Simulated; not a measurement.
# Single-point calculation, with input and output: NbB3

- system: NbB3 (Pm-3m, 4 atoms in the cell)
- method: DFT PBE, scalar-relativistic, plane waves, PAW, no spin polarisation

The structure was made by swapping elements on the sites of another compound; it need not be a known phase. It belongs to a series of runs on one base structure; here: ReO3 type (Pm-3m, No. 221).

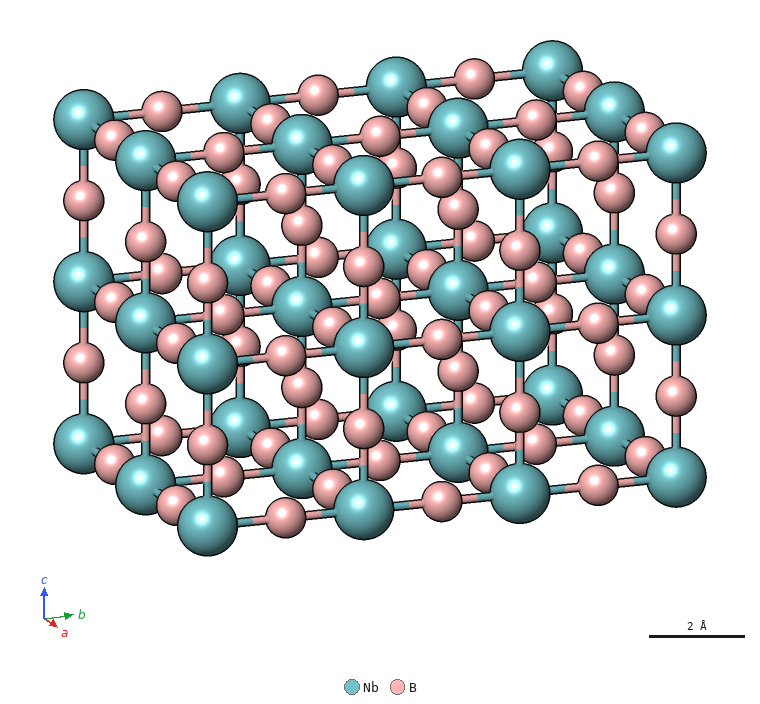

Figure 1. The structure (ball-and-stick view of the cell of the calculation, repeated 2 × 3 × 2, seen slightly off an axis).

## Input file
```yaml
crystal:
  lattice:
    - [3.5456298532, 0.0, 0.0]
    - [0.0, 3.5456298532, 0.0]
    - [0.0, 0.0, 3.5456298532]
  atoms:
    - { symbol: Nb, position: [0.0, 0.0, 0.0] }
    - { symbol: B, position: [0.5, 0.0, 0.0] }
    - { symbol: B, position: [0.0, 0.5, 0.0] }
    - { symbol: B, position: [0.0, 0.0, 0.5] }
basis:
  ecutwfc: 420
kpoints:
  mp_grid: { grid: [6, 6, 6] }
hamiltonian:
  xc: pbe
scf:
  occupations: { method: gaussian, width: 0.1 }
  lower_state_search: "off"
output:
  forces: true
  stress: true
  eigenvalues: true
```

Launched with:
```bash
dft run input.yaml --threads 1 --pin off --max-ram 2560MiB --backend cpu --events-out ev --progress --plain --runs-dir out
```

## The program's output
```
Engine: dft, x86_64-unknown-linux-gnu
Pseudopotentials: kind: paw
Pseudopotential: Nb, paw, valence charge 13, recommended cutoff 420 eV (normal), Nb.paw
Pseudopotential: B, paw, valence charge 3, recommended cutoff 420 eV (normal), B.paw
Functional definition: PBE
  parameter kappa = 0.804
  parameter beta = 0.06672455060314922
  exchange = pbe_x(kappa = kappa, mu = beta*pi^2/3)
  correlation = pbe_c(beta = beta)
Crystal: 4 atoms, lattice volume = 44.574 Å³
Basis set: ecut = 420 eV, 895 PW (Γ), exchange–correlation on 48×48×48 points (8 copies of the dense FFT grid, shifted against one another)
Bands: 15, of which v1, the nominal top of the filled ones, is band 11 counted from 1 (10 counted from 0)
Symmetry: 48 space group operations
Space group: Pm-3m (ITA 221), of the structure as read, at distance tolerance 3.5e-5 Å
k-points: 20 of 216
Non-local potential: Nb, projectors of the file, l = 0: 3, l = 1: 2, l = 2: 2, l = 3: 1
Non-local potential: B, projectors of the file, l = 0: 2, l = 1: 2, l = 2: 1
PAW form: soft (Blöchl's): semilocal exchange-correlation on the pseudo side does not see the compensation charge
PAW one-centre angular grid: Nb, 590 points (default); XC on 64 Gauss nodes
PAW one-centre angular grid: B, 110 points (default); XC on 64 Gauss nodes
Initial density: superposition of atomic densities (neutral atoms: chi_scale 0, normalization atom), corrected by the library's trained network
Initial wavefunctions: pseudopotential atomic-orbital guess
Functional: x = pbe(κ = 0.804, μ = 0.2195149727645171), c = pbe(β = 0.06672455060314922)
SCF iter   1: F=—  HF=-5004.090726 eV  |F-HF|=—  |Δ(HF+E_count)|=         —  Δρ=2.73e-2  dr2=4.88e-1  ethr=1.77e-3  ⟨swp⟩=6.1  Hψ=1618  notcnv=0
preconditioner: auto → LDOS  [insulator: Δε(μ)=0.350 eV  Ē_g=7.407 eV  σ=0.100 eV  W_gap=0.72  n_scr=6 (ndim 8)  ℏωp=20.8 eV  f_vac=0.039  D(μ)=1.06/eV (n_scr^D=6)  ε∞_Penn≈8.9  β→1.0]
SCF iter   2: F=—  HF=-5003.982860 eV  |F-HF|=—  |Δ(HF+E_count)|=   1.08e-1  Δρ=1.03e-2  dr2=6.10e-2  ethr=1.77e-3  ⟨swp⟩=2.2  Hψ=682  notcnv=0  defer=5
SCF iter   3: F=—  HF=-5003.970715 eV  |F-HF|=—  |Δ(HF+E_count)|=   1.21e-2  Δρ=6.57e-4  dr2=1.15e-4  ethr=2.77e-4  ⟨swp⟩=2.0  Hψ=492  notcnv=0  defer=5
SCF iter   4: F=—  HF=-5003.970950 eV  |F-HF|=—  |Δ(HF+E_count)|=   2.34e-4  Δρ=2.25e-4  dr2=1.15e-5  ethr=5.21e-7  ⟨swp⟩=2.1  Hψ=513  notcnv=0  defer=5
SCF iter   5: F=—  HF=-5003.970971 eV  |F-HF|=—  |Δ(HF+E_count)|=   2.07e-5  Δρ=2.53e-5  dr2=2.30e-7  ethr=5.24e-8  ⟨swp⟩=2.5  Hψ=514  notcnv=0  defer=5
SCF iter   6: F=-5003.970971 eV  HF=-5003.970971 eV  |F-HF|=2.08e-9  |Δ(HF+E_count)|=   1.56e-7  Δρ=3.88e-6  dr2=3.90e-9  ethr=4.55e-10  ⟨swp⟩=7.4  Hψ=1470  notcnv=0
SCF 1 converged in 6 iterations: F = -5003.970971 eV  dr2 = 3.90e-9
  greatest PAW one-centre occupation: 0.998 electrons in one spin orbital (limit 2), on the Nb atom at site 0 (counted from 0), in its partial waves of l = 0
SCF converged after 6 iterations
Free energy (F): -5003.970971 eV
Harris-Foulkes:  -5003.970971 eV  (|F-HF|=2.08e-9)
Internal energy: -5003.966097 eV  (E = F + TS)
E sigma→0 (E₀):  -5003.968534 eV
Entropy (-TS):   -0.004874 eV (-1.218 meV/atom)
Fermi energy:    10.153376 eV
--- Per-component energies (eV) ---
  E_band       = -119.223908
  E_kinetic    = 567.681550
  E_local      = -1428.558944  (includes V_loc(G=0)·N_el)
  E_nonlocal   = 176.423734
  E_hartree    = 512.514199
  E_xc         = -278.060563
  E_vxc        = -335.570398  (∫ρ·V_xc dr)
  E_paw        = -3315.258885  (= ΣΔE_a)
  E_vpaw       = -124.226836  (= ΣTr[D̂ρ^β])
  E_aug_tail   = 0.000001  (compensation charges beyond the density's cutoff)
  E_ewald      = -1238.707189
  E_smearing   = -0.004874  (= −TS)
  E_closure    = 0.000000  (closes the sum)
  Σ components = -5003.970971   (vs F -5003.970971, Δ=0.00e0)
--- Forces (eV/Å), atoms counted from 1 ---
  atom   1  Nb    -0.00000000    -0.00000000    -0.00000000
  atom   2  B     -0.00000000     0.00000000     0.00000000
  atom   3  B     -0.00000000     0.00000000     0.00000000
  atom   4  B      0.00000000     0.00000000     0.00000000
  max |Σ_I F_I| component: 5.30e-30 eV/Å
--- Stress (GPa, compression-positive) ---
       94.219502       0.000000       0.000000
        0.000000      94.219502      -0.000000
        0.000000       0.000000      94.219502
  P = ⅓ Tr σ = 94.2195 GPa (942.195 kbar)
--- Band table (eV; the first three rows and the last of 20) ---
  k-point 0: bands = ["-42.7180", "-19.8155", "-19.8155", "-19.8155", "0.8953", "3.8064", "3.8064", "10.6137", "10.6137", "10.6137", "11.3495", "11.3495", "11.3495", "13.5893", "13.5893"]
  k-point 1: bands = ["-42.7198", "-19.8152", "-19.8087", "-19.8087", "1.2273", "3.8836", "3.8925", "9.2367", "9.2367", "9.9076", "11.3876", "11.7881", "11.7881", "13.0205", "15.1789"]
  k-point 2: bands = ["-42.7234", "-19.8146", "-19.7952", "-19.7952", "1.9709", "4.0491", "4.3058", "7.9651", "7.9651", "8.1404", "11.4656", "11.9715", "11.9715", "12.0916", "14.4757"]
  k-point 19: bands = ["-42.7400", "-19.7473", "-19.7473", "-19.7473", "4.4635", "4.4635", "4.4635", "6.0240", "6.0240", "8.6206", "8.6206", "8.6206", "9.5110", "15.5110", "17.7388"]
```

## Summary

```csv
quantity,value
outcome,converged
space group (tolerance 0.01 Å),Pm-3m (221)
electrons treated,22
free energy,−5003.9710 eV
Fermi energy,10.153 eV
gap on the k-point mesh,none (metallic)
pressure,94.22 GPa
largest force (length of the vector),under 0.001 eV/Å
hardware,"1 thread of Intel Xeon @ 2.90GHz (Ice Lake), 192 GiB of memory available, shared host"
wall time,0.94 s
peak memory,0.34 GiB
```

The cell is under a pressure of 94 GPa at this level, so it is not at its equilibrium volume.
